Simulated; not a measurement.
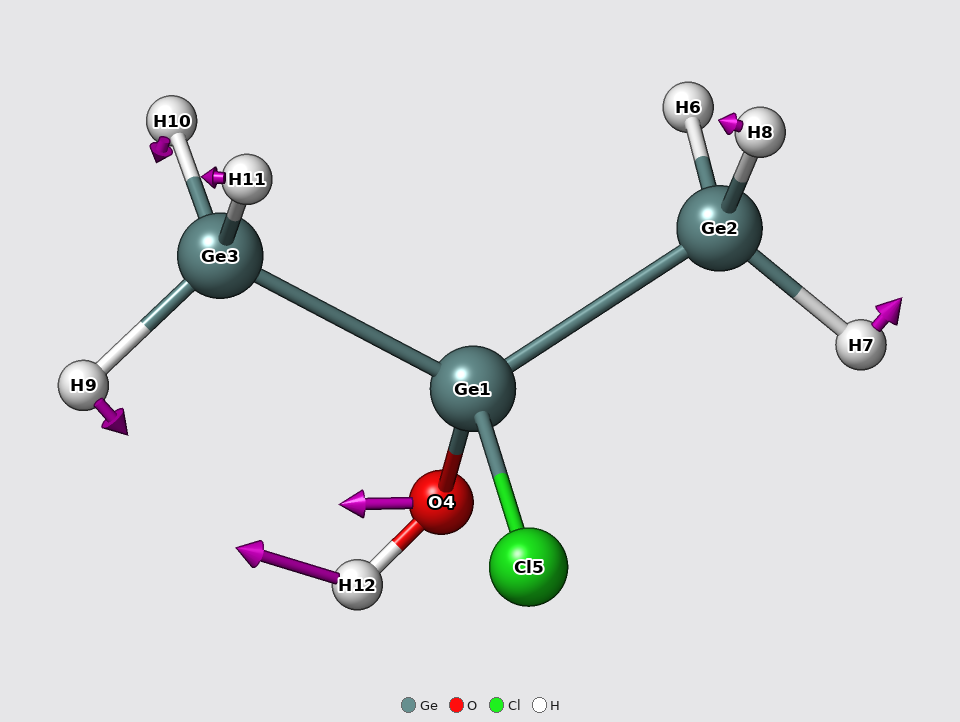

The arrows show one normal mode. Harmonic vibrations computed with RKS PBE0-D4/def2-TZVP at a stationary point of the same level.

Describe the motion.

Mostly Ge–Ge–O bending.

At what wavenumber does it lie?

148 cm⁻¹; it is mode 6 of 30 counted from the lowest.

Time and hardware: the PBE0-D4/def2-TZVP vibrational analysis behind this took 2.2 min of wall time on one NVIDIA H100 GPU, with 4 threads of AMD EPYC 7R13. Shared host and GPU; development build.
